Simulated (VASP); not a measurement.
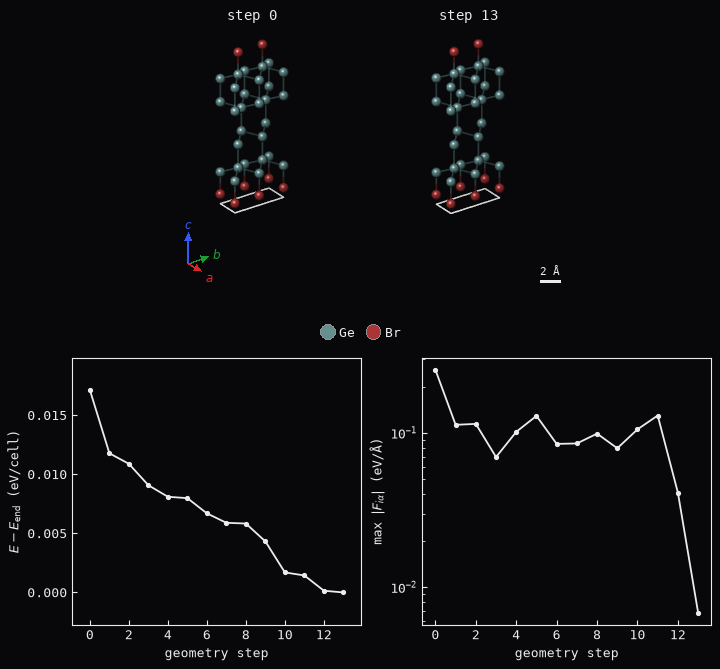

First and last geometry of a relaxation of a slab of composition Ge4Br, with the history of the run. Style: ball-and-stick. Shown: the 1 × 2 repeat of the cell, outlined in the plane, without the vacuum, slightly off an axis.

The run lets the atoms move in a fixed cell.

Level of theory: VASP, Kohn-Sham DFT of a periodic cell, PBE, VASP PAW PBE potentials, recommended.

Input
```
PREC = Accurate ; ENCUT = 520
EDIFF = 1E-6 ; ISMEAR = 0
SIGMA = 0.03 ; LREAL = False
LASPH = True ; NELM = 120
ALGO = Normal ; ISIF = 2
LWAVE = False ; LCHARG = False
LDIPOL = True ; IDIPOL = 3
DIPOL = 0.5 0.5 0.500 ; GGA = PE
IBRION = 2 ; NSW = 90
EDIFFG = -0.01 ; KPAR = 4
```

Run as
```bash
cat potpaw_PBE.64/Ge_d/POTCAR potpaw_PBE.64/Br/POTCAR > POTCAR
mpirun -np 4 vasp_std > vasp.out
```

Q: Read the history and describe the run.

A: It converged. The energy falls by 17.1 meV per cell of the calculation in 13 geometry steps. The largest force component goes from 0.26 to 0.0068 eV/Å. The largest moves relative to the layer's centre, 0.072 Å, are those of Ge atoms. By element the largest moves are Ge 0.072 Å, Br 0.056 Å. The cell doesn't change. Near-neighbour distances that change, for instance: Ge–Ge 2.460 → 2.487 Å, Br–Ge 2.340 → 2.333 Å.

The PBE relaxation behind this (10 atoms in its input) took 20 min of wall time on 4 MPI ranks of Intel Xeon Platinum 8175M (Skylake/Cascade Lake). The host was shared with other jobs, which can slow a run.
